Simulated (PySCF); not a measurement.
**Run report: Al₂H₂ClF, single-point calculation**

The run: single-point calculation of Al₂H₂ClF. Method and program: RKS r2SCAN-D4/def2-TZVPP, density fitting (PySCF 2.14.0).

The geometry comes from this level: PBE0-D4/def2-TZVP.

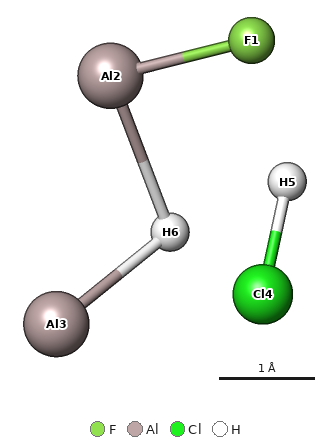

Fig. 1: The structure as given in the input (ball-and-stick view, seen at a tilt; atoms are numbered from 1 in the order of the input). Sticks mark near contacts. Bond lengths as drawn: Al–F 1.71 Å, Al–H 1.78 to 1.97 Å and Cl–H 1.31 Å.

Input file:
```python
import json, numpy as np
from pyscf import gto, scf, dft, mp, cc
EV, BOHR = 27.211386245988, 0.529177210903
mol = gto.M(atom="""
F -1.378954 -1.796817 0.686560
Al -0.459320 -0.492741 1.289097
Al 0.995769 0.764609 -0.609191
Cl -0.981779 -0.843162 -2.114525
H -1.268940 -1.528344 -1.036214
H 1.099363 -0.847863 0.141713
""", basis="def2-tzvpp", charge=0, spin=0, max_memory=4335, verbose=0)
def mean_field(mol, dm=None):
    mf = dft.RKS(mol, xc="r2scan").density_fit()
    mf.conv_tol = 1e-9; mf.grids.level = 4
    mf.kernel(dm0=dm)
    if not mf.converged: mf = mf.newton().run(mf.mo_coeff, mf.mo_occ)
    assert mf.converged
    return mf
def d4(mol):
    from pyscf.dispersion.dftd4 import DFTD4Dispersion
    real = gto.M(atom=[(mol.atom_pure_symbol(i), mol.atom_coord(i)) for i in range(6)], unit='B', charge=mol.charge, spin=None, basis='def2-svp', verbose=0)
    r = DFTD4Dispersion(real, xc="r2scan", atm=True).get_dispersion(grad=True); return r["energy"], r["gradient"]
def energy_and_gradient(mol, dm=None):
    mf = mean_field(mol, dm); e, g = d4(mol)
    return mf, (mf.e_tot + e) * EV, (mf.nuc_grad_method().kernel()[:6] + g) * EV / BOHR
out = {}
mf = mean_field(mol); e = d4(mol)[0]
out.update(energy=(mf.e_tot + e) * EV, converged=True, dispersion=e * EV)
out['s2'] = mf.spin_square()[0]; out['nelec'] = mol.nelec
print(f"Total energy {out['energy']:.6f} eV, <S^2> {out['s2']:.4f}")
json.dump(out, open("out.json", "w"), default=float)
```

Hardware: 2 threads of Arm Neoverse V1, 23 GiB of memory available, shared host.

Command:
```bash
OMP_NUM_THREADS=2 python run.py
```

What the program printed:
```
Total energy -28465.286147 eV, <S^2> 0.0000
```

Summary:

```tsv
quantity	value
outcome	converged
total energy	−28465.2861 eV
dispersion energy	−0.0366 eV
wall time	46 s (CPU time 88 s)
peak memory	0.69 GiB
```
